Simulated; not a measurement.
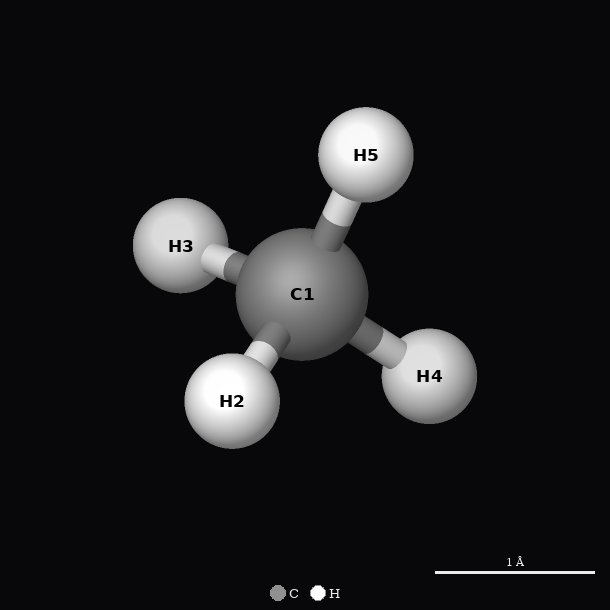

Orthographic view with a scale bar. The computed structure is the end point of a PBE0-D4/def2-TZVP optimisation. No frequency run is at hand to confirm it as a minimum.

Write Cartesian coordinates in Å in the frame of the picture: x to the right, y up, z towards the viewer, origin at the mean of the atomic positions.

```xyz
5
CH4
C    0.00   0.00   0.00
H   -0.44  -0.67   0.74
H   -0.76   0.31  -0.71
H    0.80  -0.52  -0.53
H    0.40   0.88   0.50
```

Run time: the PBE0-D4/def2-TZVP relaxation behind this (5 atoms in its input) took 1.2 s on 2 threads of Arm Neoverse V1. The host was shared, so the time is rough. The program was a development build.
